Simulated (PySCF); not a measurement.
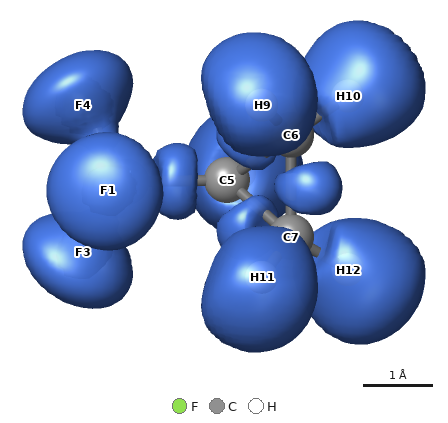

C4H5F3 (SMILES FC(F)(F)C1CC1). Isosurface of the electron localisation function at 0.75 (blue), seen at a tilt. Only the valence region is drawn (cores and ρ < 0.01 e/Å³ removed).

Geometry: GFN2-xTB, NEB image 0 of 0 to 8.

Computed with PBE0/pcSseg-1, SCF density, gas phase, non-relativistic in PySCF.

Input

```
{"job": {"kind": "nmr", "xc": "PBE0", "basis": "pcSseg-1", "pop": false}, "charge": 0, "multiplicity": 1}
F      1.293400     0.302300     1.460500
C      1.410900     0.086800     0.142900
F      2.110800     1.125100    -0.350900
F      2.204100    -0.991600     0.003800
C      0.093200    -0.087800    -0.549500
C     -1.025700    -0.772600     0.181400
C     -1.090100     0.699200    -0.065000
H      0.220800    -0.259100    -1.610200
H     -0.832000    -1.114100     1.186600
H     -1.666000    -1.426600    -0.389200
H     -0.942500     1.364500     0.771900
H     -1.775700     1.073500    -0.808400
```

Command:

```sh
OMP_NUM_THREADS=1 python probes_run.py task.json out
```

Identify the bonds, lone pairs and shells in this picture.

Answer. The ELF exceeds this value in four regions between bonded C–C atoms (shared pairs), five regions around hydrogen nuclei and three regions on F in which the atom's valence shell and bonds are merged.

Values along some short contacts:
C–F (1.34 Å): the ELF peaks at about 0.85 between the atoms; a shared but strongly polarised pair. C–C (1.49 Å): the ELF peaks at about 0.90 between the atoms: a covalent bond.

Cost: the PBE0/pcSseg-1 NMR shielding run behind this (12 atoms in its input) took 14 s (wall time) on one thread of Intel Xeon Platinum 8581C, with a peak memory of 0.7 GiB. The host was shared with other jobs.
